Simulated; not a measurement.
**CHBO2S: energies of removing a hydrogen from a Python script**

A script is to give energies of removing a hydrogen; the system is CHBO2S. SMILES: O=C1OB1S.

Computed with the Python package of the program. Level of theory: B3LYP/def2-TZVP.

### Step 1. The structure

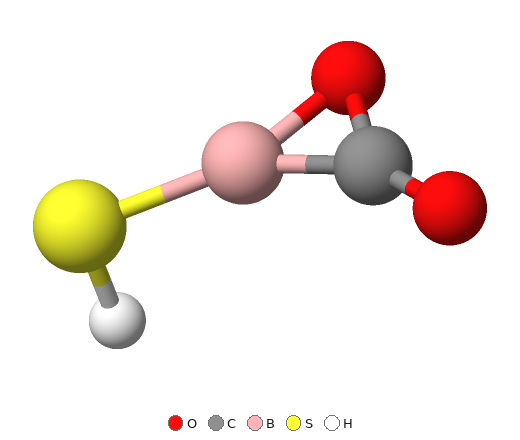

The structure that the script starts from, seen from a chosen angle (oxygen red, carbon grey, boron pink, sulfur yellow, hydrogen white).

No structure file is read: the coordinates are typed or built in the script.

### Step 2. The code

chbo2s_bde.py reads:

```python
"""X-H bond energies of CHBO2S without relaxation."""

import dft as az


def single_point(molecule, charge=0, unpaired=0):
    calc = molecule.calculation().basis(gaussian="def2-TZVP").functional("b3lyp")
    if charge:
        calc = calc.charge(charge)
    if unpaired:
        calc = calc.spin("collinear", total=unpaired)
    return calc.run().report["free_energy_ev"]

def without(molecule, index):
    rest = az.Crystal.molecule()
    for i, site in enumerate(molecule.cartesian_sites):
        if i != index:
            rest = rest.atom(site.symbol, site.position_ang)
    return rest


def main() -> None:
    molecule = (
        az.Crystal.molecule()
        .atom("O", [0.7552, -1.8276, 1.4106])
        .atom("C", [0.2958, -1.1885, 0.3684])
        .atom("O", [-0.3319, -1.2251, -0.95])
        .atom("B", [0.1615, 0.089, -0.386])
        .atom("S", [0.2171, 1.9426, -0.5415])
        .atom("H", [-1.0557, 2.1455, 0.0523])
    )

    whole = single_point(molecule, 0)
    hydrogen = single_point(az.Crystal.molecule().atom("H", (0, 0, 0)), 0, 1)
    print(f"E(molecule) = {whole:.5f} eV, E(H) = {hydrogen:.5f} eV")
    for index in [5]:
        radical = single_point(without(molecule, index), 0, 1)
        print(f"H{index}: homolysis {(radical + hydrogen - whole):.3f} eV")


if __name__ == "__main__":
    main()
```

### Step 3. The calls as engine input

The engine receives this input (first run):

```yaml
crystal:
  periodic: [false, false, false]
  atoms:
    - { symbol: O, position_ang: [0.7552, -1.8276, 1.4106] }
    - { symbol: C, position_ang: [0.2958, -1.1885, 0.3684] }
    - { symbol: O, position_ang: [-0.3319, -1.2251, -0.95] }
    - { symbol: B, position_ang: [0.1615, 0.089, -0.386] }
    - { symbol: S, position_ang: [0.2171, 1.9426, -0.5415] }
    - { symbol: H, position_ang: [-1.0557, 2.1455, 0.0523] }
basis:
  gaussian:
    orbitals: def2-TZVP
hamiltonian:
  xc: b3lyp
```

### Step 4. Launch

Command:

```console
> python chbo2s_bde.py
```

What it wrote:

```text
E(molecule) = -16660.73684 eV, E(H) = -13.66431 eV
H5: homolysis 3.273 eV
```

Wall time 18 s (1 thread of Arm Neoverse V1, shared host); peak memory 0.4 GiB.

### Step 5. What changed from run to run

The engine's inputs for the other runs:

Run 2, against run 1:

```diff
@@ -4,6 +4 @@
-    - { symbol: O, position_ang: [0.7552, -1.8276, 1.4106] }
-    - { symbol: C, position_ang: [0.2958, -1.1885, 0.3684] }
-    - { symbol: O, position_ang: [-0.3319, -1.2251, -0.95] }
-    - { symbol: B, position_ang: [0.1615, 0.089, -0.386] }
-    - { symbol: S, position_ang: [0.2171, 1.9426, -0.5415] }
-    - { symbol: H, position_ang: [-1.0557, 2.1455, 0.0523] }
+    - { symbol: H, position_ang: [0.0, 0.0, 0.0] }
@@ -14,0 +10,3 @@
+magnetization:
+  spin_polarized: true
+  initial_magnetization: 1.0
```

Run 3, against run 1:

```diff
@@ -9 +8,0 @@
-    - { symbol: H, position_ang: [-1.0557, 2.1455, 0.0523] }
@@ -14,0 +14,3 @@
+magnetization:
+  spin_polarized: true
+  initial_magnetization: 1.0
```

### Step 6. What the script built

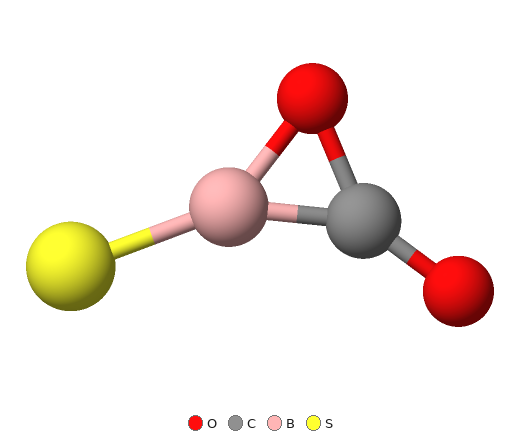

The system of run 3 as the script built it (5 atoms; oxygen red, carbon grey, boron pink, sulfur yellow).

### Step 7. Run by run

From the records of these 3 runs:

```tsv
run	system	unpaired or total moment	energy (eV)	<S²>	SCF cycles	CPU time (s)
1	CHBO2S	not set	-16660.7368	0.00	19	5
2	H	1	-13.6643	0.75	8	0.06
3	CBO2S	1	-16643.7999	0.76	31	12
```

Totals carry meaning only in balanced differences at one level of theory.

### Step 8. Summary of results

| quantity | value |
| --- | --- |
| weakest bond to hydrogen among those tried (homolysis) | H5 (counted from 0), 3.273 eV |
| runs compared | 3 |

**Reading.** Atoms are numbered as in the script, from 0. The fragments aren't relaxed and zero-point energy is left out, so these aren't bond dissociation enthalpies. All 3 runs converged (8 to 31 cycles). What to keep in mind:
- The geometry is a force-field or estimated start, not a minimum of this method, and the basis set is short of its limit. All parts are taken at fixed geometry, without zero-point energy.
- b3lyp holds the VWN-RPA fit, as in Gaussian; the form of ORCA and Turbomole is b3lyp5.
